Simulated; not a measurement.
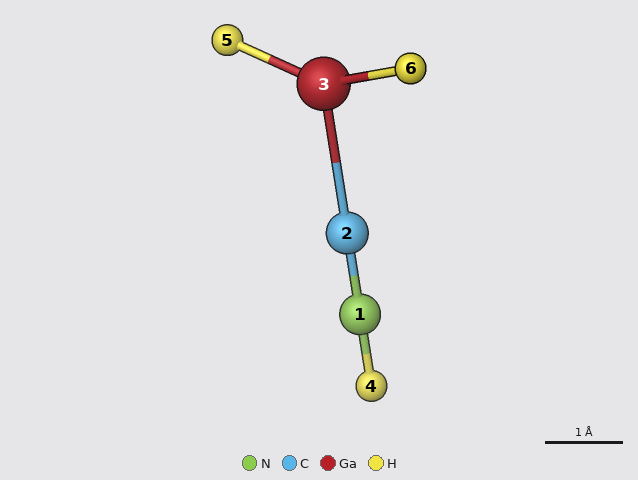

Orthographic view with a scale bar. The species has charge +1 and is a spin singlet. The geometry was computed by an optimisation with PBE-D4/def2-SVP. No frequency run is at hand to confirm it as a minimum.

Give an XYZ file in the frame of the picture: x to the right, y up, z towards the viewer, origin at the mean of the atomic positions.

```xyz
6
CH3GaN
N    0.26  -1.65  -0.71
C    0.09  -0.59  -0.25
Ga  -0.21   1.35   0.58
H    0.41  -2.58  -1.10
H   -1.47   1.92  -0.13
H    0.92   1.55   1.62
```

Timing: the run behind this (6 atoms in its input) took 7.5 s on 2 threads of Arm Neoverse V2. The host was shared, and the program was a development build.
